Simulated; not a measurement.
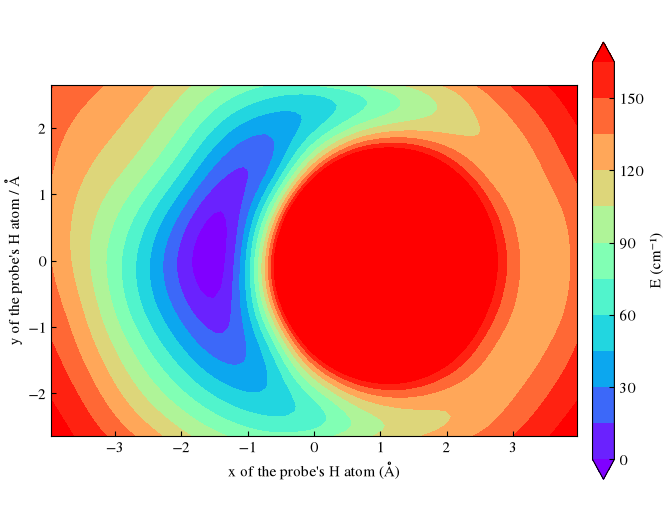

Energy landscape of FH₃SSi₂ (SMILES F[SiH]1[SiH2]S1) with the probe H. 
- The probe is moved over a plane parallel to the molecule's main plane, 3.68 Å above it.
- The first coordinate is: x of the probe's H atom; the second: y of the probe's H atom.
- Nothing is relaxed (molecule and probe rigid).
- Grid: 13 × 9 points.
- Energies are in cm⁻¹, from the lowest grid point.
- Method: UKS PBE0-D4/def2-SVP.

The picture shows filled contours, one colour for all values above the top of the scale. Between grid points the surface is interpolated. 

Q: What does the map say about the system?

A: The lowest grid point is at x of the probe's H atom = −1.32 Å, y of the probe's H atom = 0.66 Å [nearest 1 H at 2.97 Å]. The bottom of the well lies between grid points, at about x of the probe's H atom = −1.55 Å, y of the probe's H atom = 0.08 Å, about 9.2 cm⁻¹ lower on the interpolated surface. The highest grid point, x of the probe's H atom = 0.66 Å, y of the probe's H atom = 0.00 Å [nearest 1 H at 1.73 Å], lies 614 cm⁻¹ above the lowest. Fitted over the points near the minimum, the curvatures are about 0.0057 and 0.032 eV/Å² along the soft and the stiff direction.

Grid values (cm⁻¹):

| y of the probe's H atom ↓, x of the probe's H atom → | −3.96 | −3.30 | −2.64 | −1.98 | −1.32 | −0.66 | 0.00 | 0.66 | 1.32 | 1.98 | 2.64 | 3.30 | 3.96 |
| --- | --- | --- | --- | --- | --- | --- | --- | --- | --- | --- | --- | --- | --- |
| 2.64 | 151 | 137 | 125 | 109 | 88 | 74 | 75 | 88 | 104 | 121 | 141 | 159 | 175 |
| 1.98 | 142 | 126 | 112 | 86 | 49 | 33 | 57 | 98 | 116 | 116 | 122 | 141 | 164 |
| 1.32 | 136 | 116 | 95 | 57 | 16 | 35 | 147 | 260 | 260 | 184 | 130 | 129 | 152 |
| 0.66 | 132 | 105 | 71 | 24 | 0 | 94 | 337 | 518 | 468 | 298 | 163 | 126 | 143 |
| 0.00 | 135 | 100 | 57 | 9 | 1 | 142 | 442 | 614 | 521 | 338 | 182 | 127 | 140 |
| −0.66 | 142 | 107 | 63 | 19 | 8 | 116 | 353 | 493 | 428 | 287 | 166 | 126 | 143 |
| −1.32 | 152 | 121 | 83 | 45 | 21 | 61 | 184 | 284 | 273 | 197 | 137 | 129 | 151 |
| −1.98 | 163 | 138 | 106 | 76 | 50 | 47 | 83 | 130 | 144 | 132 | 127 | 141 | 162 |
| −2.64 | 173 | 155 | 133 | 109 | 90 | 79 | 83 | 99 | 114 | 126 | 140 | 158 | 174 |

The input of one point:

```yaml
crystal:
  periodic: [false, false, false]
  atoms:
    - { symbol: F, position_ang: [1.8814, 0.065734, -0.331611] }
    - { symbol: Si, position_ang: [0.540307, 0.062402, 0.583244] }
    - { symbol: Si, position_ang: [-1.354749, 1.021914, -0.139959] }
    - { symbol: S, position_ang: [-1.066958, -1.15005, -0.111674] }
    - { symbol: H, position_ang: [0.981277, -0.139686, 1.983463] }
    - { symbol: H, position_ang: [-1.45927, 1.611457, -1.502435] }
    - { symbol: H, position_ang: [-2.427916, 1.516748, 0.766378] }
    - { symbol: H, position_ang: [-1.32, 0.66, 3.68] }
magnetization:
  spin_polarized: true
  initial_magnetization: 1
basis:
  gaussian: { orbitals: def2-SVP }
hamiltonian:
  xc: pbe0
  dispersion: d4
output:
  forces: true
```

Time for the 117 points that were run: 14 min on 1 thread of Arm Neoverse V1, with other jobs on the host.
